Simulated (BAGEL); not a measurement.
**H2NO (SMILES N[O]) at NEVPT2(13,10)/6-31G(d) (density fitting with cc-pvqz-jkfit, spherical functions)**

What is the energy change on altering one bond length of H2NO at NEVPT2(13,10)/6-31G* (density fitting with cc-pvqz-jkfit, spherical functions)? 

Program for the calculation: BAGEL 1.2.2.

3 further runs of the same task are left out: 3 set aside as unsound or not needed.

### Step 1. The molecule

H2NO: 4 atoms, total charge 0, spin state doublet. SMILES: `N[O]`. The coordinates come from a GFN2-xTB relaxation.

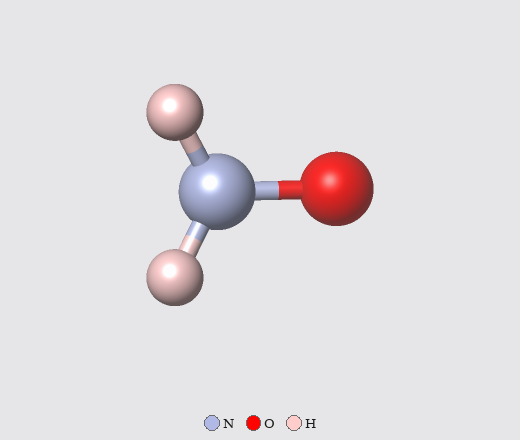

Viewed from a chosen angle; nitrogen light blue, oxygen red, hydrogen pink.

### Step 2. A single-point energy at NEVPT2(13,10)/6-31G(d) (density fitting with cc-pvqz-jkfit, spherical functions)

Contents of nevpt2.json:

```json
{ "bagel": [

{
  "title": "molecule",
  "basis": "6-31gs.json",
  "df_basis": "cc-pvqz-jkfit",
  "angstrom": true,
  "geometry": [
    { "atom": "N", "xyz": [      -0.015110,       0.041110,      -0.107550 ] },
    { "atom": "O", "xyz": [       0.804330,       0.357230,       0.819800 ] },
    { "atom": "H", "xyz": [      -0.968410,       0.390510,      -0.050090 ] },
    { "atom": "H", "xyz": [       0.179190,      -0.788850,      -0.662160 ] }
  ]
},

{
  "title": "hf",
  "charge": 1
},

{
  "title": "casscf",
  "nstate": 1,
  "nact": 10,
  "nclosed": 2,
  "nspin": 1,
  "maxiter": 200,
  "natocc": true
},

{
  "title": "nevpt2",
  "nstate": 1,
  "nact": 10,
  "nclosed": 2,
  "nspin": 1,
  "maxiter": 200,
  "natocc": true,
  "ncore": 2
}

]}
```

The basis set 6-31G* is read from a file made from the Basis Set Exchange's data (not shown).

Started as:

```bash
$ BAGEL_NUM_THREADS=1 BAGEL nevpt2.json > nevpt2.out
```

What it wrote:

```text
* using 1 threads per process

  ===============================================================
  ===============================================================

  *** Geometry ***

  { "atom" : "N", "xyz" : [     -0.028554,      0.077687,     -0.203240 ] },
  { "atom" : "O", "xyz" : [      1.519963,      0.675067,      1.549197 ] },
  { "atom" : "H", "xyz" : [     -1.830030,      0.737957,     -0.094656 ] },
  { "atom" : "H", "xyz" : [      0.338620,     -1.490710,     -1.251301 ] },

  Number of auxiliary basis functions:      314

  Since a DF basis is specified, we compute 2- and 3-index integrals:
    o Being stored without compression. Storage requirement is 0.003 GB

  Number of basis functions:       32
  Number of electrons      :       17

    * METHOD: MOLECULE                             0.06

  *** RHF ***

  === Nuclear Repulsion ===
    35.0747341112

      * DIIS with orbital gradients will be used.

  === RHF iteration (6-31gs.json) ===
      0       -129.93300530          0.03676895           0.00
      1       -129.95772278          0.03450715           0.00
      2       -130.02758167          0.00380390           0.01
      3       -130.02975222          0.00150934           0.01
      4       -130.03021085          0.00081623           0.01
      5       -130.03040938          0.00025134           0.01
      6       -130.03042190          0.00004446           0.01
      7       -130.03042226          0.00001350           0.01
      8       -130.03042227          0.00000873           0.01
      9       -130.03042228          0.00000296           0.00
     10       -130.03042228          0.00000165           0.01
     11       -130.03042228          0.00000065           0.01
     12       -130.03042229          0.00000016           0.01
     13       -130.03042229          0.00000004           0.01
     14       -130.03042229          0.00000002           0.01
     15       -130.03042229          0.00000001           0.01
    * SCF iteration converged.

    * Permanent dipole moment:
           (    1.018599,     0.512042,     0.923264) a.u.

    * METHOD: HF                                   0.12

  ---------------------------
      CASSCF calculation
  ---------------------------

    * nstate   :      1
    * nclosed  :      2
    * nact     :     10
    * nvirt    :     20
  === CASSCF iteration (6-31gs.json) ===

    * Using the second-order algorithm

      0  0      -130.40211853     3.35e-02      0.53

      1  0      -130.46388652     4.74e-03      0.40

      2  0      -130.48024726     1.73e-03      0.37

      3  0      -130.48113964     6.36e-04      0.39

      4  0      -130.48117557     2.07e-04      0.38

      5  0      -130.48118099     7.79e-05      0.37

      6  0      -130.48118285     3.81e-05      0.39

      7  0      -130.48118363     2.23e-05      0.38

      8  0      -130.48118398     1.42e-05      0.36

      9  0      -130.48118414     9.38e-06      0.36

     10  0      -130.48118421     6.29e-06      0.38

     11  0      -130.48118424     4.25e-06      0.37

     12  0      -130.48118426     2.89e-06      0.36

     13  0      -130.48118427     1.98e-06      0.36

     14  0      -130.48118427     1.36e-06      0.37

     15  0      -130.48118427     9.31e-07      0.37

     16  0      -130.48118427     6.40e-07      0.37

     17  0      -130.48118427     4.41e-07      0.38

     18  0      -130.48118427     3.04e-07      0.38

     19  0      -130.48118427     2.09e-07      0.37

     20  0      -130.48118427     1.44e-07      0.39

     21  0      -130.48118427     9.95e-08      0.38

     22  0      -130.48118427     6.86e-08      0.37

     23  0      -130.48118427     4.73e-08      0.37

     24  0      -130.48118427     3.27e-08      0.36

     25  0      -130.48118427     2.25e-08      0.36

     26  0      -130.48118427     1.56e-08      0.38

     27  0      -130.48118427     1.07e-08      0.38

     28  0      -130.48118427     7.41e-09      0.37

    * Second-order optimization converged. *

     guess   0:   closed 111111....           open ......1...

  === FCI iteration ===

      0  0      -130.37508600     3.09e-03      0.02
      1  0      -130.47068644     1.08e-03      0.02
      2  0      -130.48012303     3.49e-04      0.02
      3  0      -130.48102413     1.27e-04      0.02
      4  0      -130.48114696     5.27e-05      0.02
      5  0      -130.48117393     2.87e-05      0.02
      6  0      -130.48118231     1.38e-05      0.02
      7  0      -130.48118402     5.30e-06      0.02
      8  0      -130.48118424     1.95e-06      0.02
      9  0      -130.48118427     6.55e-07      0.02
     10  0      -130.48118427     2.12e-07      0.02
     11  0      -130.48118427     6.64e-08      0.02
     12  0      -130.48118427     2.34e-08      0.02
     13  0      -130.48118427     8.01e-09      0.02
     14  0      -130.48118427     2.82e-09      0.02
     15  0      -130.48118427     1.11e-09      0.02
     16  0      -130.48118427     4.36e-10      0.02
     17  0      -130.48118427     1.47e-10      0.02
     18  0 *    -130.48118427     5.16e-11      0.01

     * ci vector, state   0, <S^2> = 0.7500
       222222a...    -0.9746080687
       222a2b2a..    -0.0782767620
       22222.a2..    -0.0758730581
       2222.2a.2.    -0.0654595552
       222a2a2b..    -0.0644353096

    * METHOD: CASSCF                              11.37

    * freezing 2 orbitals

  === DF-NEVPT2 calculation ===

    * 3-index integral transformation done
    * assembly done

      NEVPT2 correlation energy:   -0.2109418338      0.05

          (+0)      0.0000000000
          (+0)'     0.0000000000
          (+1)      0.0000000000
          (+1)'     0.0000000000
          (+2)      0.0000000000
          (-1)      0.0000000000
          (-1)'    -0.1012745408
          (-2)     -0.1096672930

      NEVPT2 total energy:       -130.6921261062

    * METHOD: NEVPT2                             100.91

  ===============================================================
```

Run time: 1.9 min. Hardware: 1 thread of Arm Neoverse V1, shared host; peak memory 3.5 GiB.

### Step 3. The distorted shape

Contents of nevpt2.json:

```json
{ "bagel" : [

{
  "title" : "molecule",
  "basis" : "6-31gs.json",
  "df_basis" : "cc-pvqz-jkfit",
  "angstrom" : true,
  "geometry" : [
    { "atom" : "N", "xyz" : [   -0.044257,    0.165614,   -0.024352 ] },
    { "atom" : "O", "xyz" : [    0.775183,    0.481734,    0.902998 ] },
    { "atom" : "H", "xyz" : [   -0.997557,    0.515014,    0.033108 ] },
    { "atom" : "H", "xyz" : [    0.179190,   -0.788850,   -0.662160 ] }
  ]
},
{ "title" : "hf", "charge" : 1 },
{ "title" : "casscf", "nstate" : 1, "nact" : 10, "nclosed" : 2, "nspin" : 1, "maxiter" : 200, "natocc" : true },
{ "title" : "nevpt2", "nstate" : 1, "nact" : 10, "nclosed" : 2, "nspin" : 1, "maxiter" : 200, "natocc" : true, "ncore" : 2 }

]}
```

The basis set 6-31G* is read from a file made from the Basis Set Exchange's data (not shown).

Started as:

```bash
$ BAGEL_NUM_THREADS=1 BAGEL nevpt2.json > nevpt2.out
```

What it wrote:

```text
* using 1 threads per process

  ===============================================================
  ===============================================================

  *** Geometry ***

  { "atom" : "N", "xyz" : [     -0.083634,      0.312965,     -0.046019 ] },
  { "atom" : "O", "xyz" : [      1.464884,      0.910345,      1.706419 ] },
  { "atom" : "H", "xyz" : [     -1.885110,      0.973235,      0.062565 ] },
  { "atom" : "H", "xyz" : [      0.338620,     -1.490710,     -1.251301 ] },

  Number of auxiliary basis functions:      314

  Since a DF basis is specified, we compute 2- and 3-index integrals:
    o Being stored without compression. Storage requirement is 0.003 GB

  Number of basis functions:       32
  Number of electrons      :       17

    * METHOD: MOLECULE                             0.06

  *** RHF ***

  === Nuclear Repulsion ===
    34.4485804633

      * DIIS with orbital gradients will be used.

  === RHF iteration (6-31gs.json) ===
      0       -129.90830552          0.03886137           0.00
      1       -129.92695579          0.03849646           0.00
      2       -130.01376220          0.00365400           0.00
      3       -130.01598093          0.00152666           0.00
      4       -130.01648136          0.00081510           0.00
      5       -130.01668027          0.00024123           0.00
      6       -130.01669115          0.00004990           0.00
      7       -130.01669164          0.00001606           0.00
      8       -130.01669166          0.00001039           0.00
      9       -130.01669168          0.00000321           0.01
     10       -130.01669168          0.00000178           0.00
     11       -130.01669168          0.00000077           0.01
     12       -130.01669168          0.00000025           0.00
     13       -130.01669168          0.00000015           0.00
     14       -130.01669168          0.00000010           0.00
     15       -130.01669168          0.00000006           0.00
     16       -130.01669168          0.00000004           0.00
     17       -130.01669168          0.00000002           0.00
     18       -130.01669168          0.00000001           0.00
    * SCF iteration converged.

    * Permanent dipole moment:
           (    1.012851,     0.629795,     1.012354) a.u.

    * METHOD: HF                                   0.13

  ---------------------------
      CASSCF calculation
  ---------------------------

    * nstate   :      1
    * nclosed  :      2
    * nact     :     10
    * nvirt    :     20
  === CASSCF iteration (6-31gs.json) ===

    * Using the second-order algorithm

      0  0      -130.39295796     3.13e-02      0.63

      1  0      -130.45536888     4.70e-03      0.48

      2  0      -130.46933925     1.61e-03      0.43

      3  0      -130.46998672     5.74e-04      0.45

      4  0      -130.47001563     1.95e-04      0.45

      5  0      -130.47001983     7.61e-05      0.44

      6  0      -130.47002101     3.52e-05      0.46

      7  0      -130.47002141     1.84e-05      0.45

      8  0      -130.47002157     1.04e-05      0.44

      9  0      -130.47002163     6.16e-06      0.45

     10  0      -130.47002165     3.76e-06      0.45

     11  0      -130.47002166     2.34e-06      0.44

     12  0      -130.47002166     1.47e-06      0.44

     13  0      -130.47002166     9.37e-07      0.44

     14  0      -130.47002166     5.98e-07      0.44

     15  0      -130.47002167     3.84e-07      0.44

     16  0      -130.47002167     2.47e-07      0.44

     17  0      -130.47002167     1.59e-07      0.45

     18  0      -130.47002167     1.02e-07      0.44

     19  0      -130.47002167     6.60e-08      0.43

     20  0      -130.47002167     4.26e-08      0.42

     21  0      -130.47002167     2.75e-08      0.43

     22  0      -130.47002167     1.78e-08      0.43

     23  0      -130.47002167     1.15e-08      0.44

     24  0      -130.47002167     7.43e-09      0.43

    * Second-order optimization converged. *

     guess   0:   closed 111111....           open ......1...

  === FCI iteration ===

      0  0      -130.35463238     3.13e-03      0.02
      1  0      -130.45562245     1.19e-03      0.01
      2  0      -130.46803862     4.67e-04      0.02
      3  0      -130.46966992     1.94e-04      0.02
      4  0      -130.46994672     7.81e-05      0.02
      5  0      -130.47000080     3.98e-05      0.02
      6  0      -130.47001630     2.17e-05      0.02
      7  0      -130.47002058     9.77e-06      0.02
      8  0      -130.47002149     4.06e-06      0.02
      9  0      -130.47002164     1.54e-06      0.02
     10  0      -130.47002166     6.51e-07      0.02
     11  0      -130.47002166     2.82e-07      0.02
     12  0      -130.47002167     1.12e-07      0.02
     13  0      -130.47002167     4.53e-08      0.02
     14  0      -130.47002167     1.98e-08      0.02
     15  0      -130.47002167     1.02e-08      0.02
     16  0      -130.47002167     6.99e-09      0.02
     17  0      -130.47002167     4.15e-09      0.02
     18  0      -130.47002167     1.92e-09      0.02
     19  0      -130.47002167     8.03e-10      0.02
    ** throwing out 1 trial vectors **
     20  0      -130.47002167     3.03e-10      0.02
    ** throwing out 1 trial vectors **
     21  0      -130.47002167     1.13e-10      0.02
    ** throwing out 1 trial vectors **
     22  0 *    -130.47002167     4.23e-11      0.01

     * ci vector, state   0, <S^2> = 0.7500
       222222a...    -0.9700756042
       2222.2a2..    -0.0614410298
       22222.a.2.    -0.0588371788
       222a2b2.a.     0.0530659171
       22222.a2..    -0.0506665634

    * METHOD: CASSCF                              11.65

    * freezing 2 orbitals

  === DF-NEVPT2 calculation ===

    * 3-index integral transformation done
    * assembly done

      NEVPT2 correlation energy:   -0.2102725238      0.04

          (+0)      0.0000000000
          (+0)'     0.0000000000
          (+1)      0.0000000000
          (+1)'     0.0000000000
          (+2)      0.0000000000
          (-1)      0.0000000000
          (-1)'    -0.1024078402
          (-2)     -0.1078646837

      NEVPT2 total energy:       -130.6802941891

    * METHOD: NEVPT2                             100.39

  ===============================================================
```

Run time: 1.9 min. Hardware: 1 thread of Arm Neoverse V1, shared host; peak memory 3.5 GiB.

### Step 4. Outcome

At NEVPT2(13,10)/6-31G* (density fitting with cc-pvqz-jkfit, spherical functions), 2 core orbitals frozen:

```
                                                         quantity          value
                                        first shape: total energy  -130.69213 Eh
                                    distorted shape: total energy  -130.68029 Eh
energy change with the N1–H4 bond stretched from 1.017 to 1.169 Å       0.322 eV
```

**Reading.** With the N1–H4 bond stretched from 1.017 to 1.169 Å the energy rises by 0.32 eV (31.1 kJ/mol). The first shape isn't relaxed at this level, so the change isn't measured from a minimum.
